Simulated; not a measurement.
# Sc on the Ir(100) surface

Sc atoms on one face of an Ir(100) slab of four planes, one for every four atoms of the outermost plane. The atoms were relaxed with PBE. Deeper planes are drawn paler.

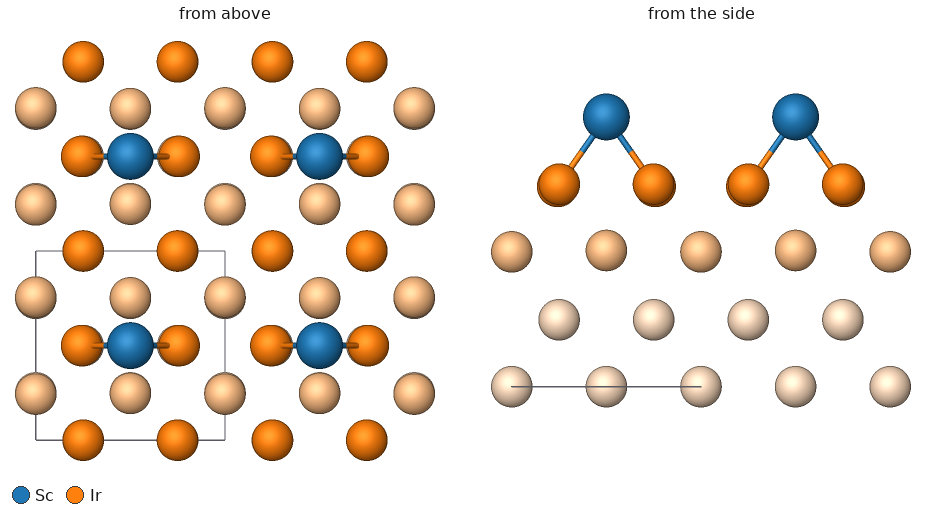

Each Sc sits on a bridge between two atoms, 1.96 Å above the outermost plane of Ir, with Sc–Ir distances of 2.44 Å. Whether another site would be lower in energy isn't told by this run.

Run time: 3 min on 8 threads of Intel Xeon 6975P-C (Granite Rapids), shared host (relaxation of atoms and DOS, PBE, ScIr16, 17 atoms, k-mesh 6×6×1, cutoff 420 eV).
